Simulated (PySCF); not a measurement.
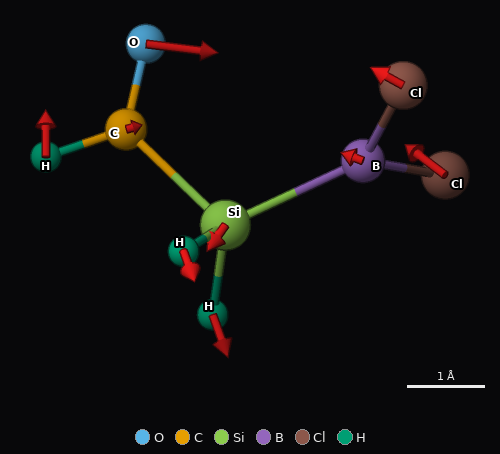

A relaxation of CH₃BCl₂OSi. The starting structure is drawn; red arrows show the displacements, magnified 5 times. The two geometries are superimposed by the best rigid fit.

Style: ball-and-stick. Shown at a tilt.

The start comes from GFN2-xTB.

Level of theory: PySCF, PBE0-D3(BJ)/def2-SVP geometry optimisation, gas phase. 

Question: What did the optimiser do to the structure, and how much energy did it gain?

Answer: The energy falls by 1.90 kcal/mol in 7 geometry steps. Largest force component: 0.64 eV/Å at the start, 0.015 eV/Å at the end. The forces were under the threshold at step 4 (counted from 0), but the run went on from there. The O atom moves most after the best rigid fit: 0.19 Å. By element the largest moves are O 0.19 Å, Cl 0.16 Å, H 0.13 Å, Si 0.09 Å, B 0.07 Å, C 0.05 Å. Some distances before and after: B–Si 1.987 → 2.020 Å, H–Si 1.468 → 1.496 Å, B–Cl 1.721 → 1.745 Å, C–H 1.110 → 1.126 Å. Bond angles that change, for instance: C–Si–B 109.6° → 103.0°, C–Si–H 103.0° → 108.3°, O–C–Si 124.3° → 120.9°.

The PBE0-D3(BJ)/def2-SVP geometry optimisation behind this (9 atoms in its input) needed 38 s of wall time on one thread (processor not recorded).
